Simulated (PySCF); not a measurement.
# C7H8N2Si: what the fields show

Input

```
{"job": {"kind": "nmr", "xc": "PBE0", "basis": "pcSseg-1"}, "charge": 0, "multiplicity": 1}
C      2.629650     0.883345    -0.298111
C      1.467445     0.257661    -0.219231
C      0.525784     0.196156     0.963943
C     -0.629386    -0.613344     0.318149
C     -0.844337    -1.863547     0.967337
N     -1.000429    -2.883586     1.466220
C     -1.960483     0.151902     0.248169
C     -1.794279     1.413644    -0.423649
N     -1.640023     2.416397    -0.951018
Si     0.371110    -0.773891    -1.359378
H      3.036772     1.438495     0.533978
H      3.221470     0.869225    -1.197600
H      0.970014    -0.318208     1.818906
H      0.205431     1.186423     1.292695
H     -2.344183     0.345500     1.257392
H     -2.706952    -0.438395    -0.293217
H     -0.302209    -0.121372    -2.476593
H      0.785846    -2.140087    -1.659648
```

Command:

```sh
OMP_NUM_THREADS=1 python probes_run.py task.json out
```

Geometry: GFN2-xTB.

Method: PBE0/pcSseg-1, SCF density, gas phase, non-relativistic in PySCF.

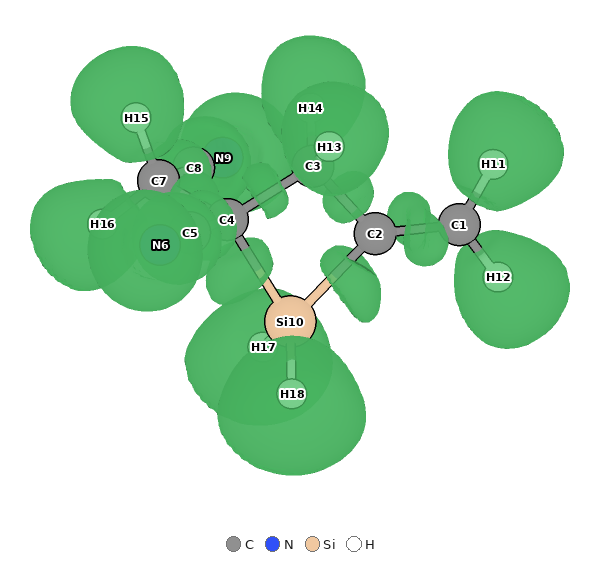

Figure 1. Isosurface of the electron localisation function at 0.8 (green), seen at an oblique angle. Only the valence region is drawn (cores and ρ < 0.01 e/Å³ removed).

### Identify the bonds, lone pairs and shells in this picture.

At this value the surface marks out six regions between bonded C–C atoms (shared pairs), two regions between bonded C–N atoms (shared pairs), two regions between bonded C–Si atoms (shared pairs), eight regions around hydrogen nuclei and two lobes on N, pointing away from the bonds (lone pairs).


C–N (1.14 Å): the ELF peaks at about 0.85 between the atoms: a short, multiple covalent bond. C–C (1.32 Å): the ELF peaks at about 0.95 between the atoms: a short, multiple covalent bond.

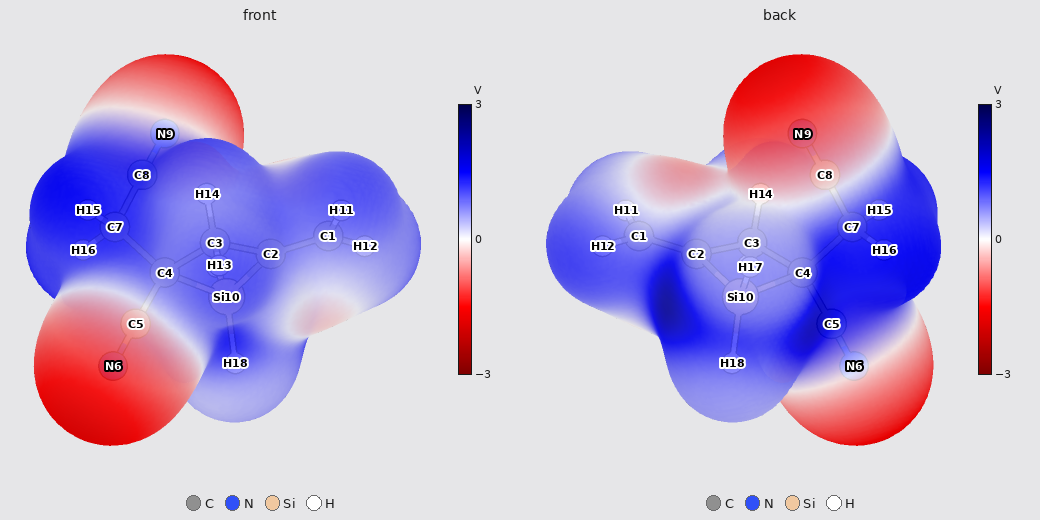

Figure 2. The electrostatic potential painted on the density surface at 0.002 e/bohr³, seen from the front and from behind; red is negative and blue positive.

### Describe the electrostatic potential map.

The most negative region (about −1.8 V) lies over N6, the most positive (about +2.0 V) over Si10. N6 is a likely acceptor of a hydrogen bond.

### How polar is the molecule by this calculation?

Its dipole moment is 1.50 D.

The PBE0/pcSseg-1 NMR shielding run behind this (18 atoms in its input) took 1.7 min on one thread of Arm Neoverse N1, with a peak memory of 0.92 GiB. The host was shared with other jobs, which can slow a run.
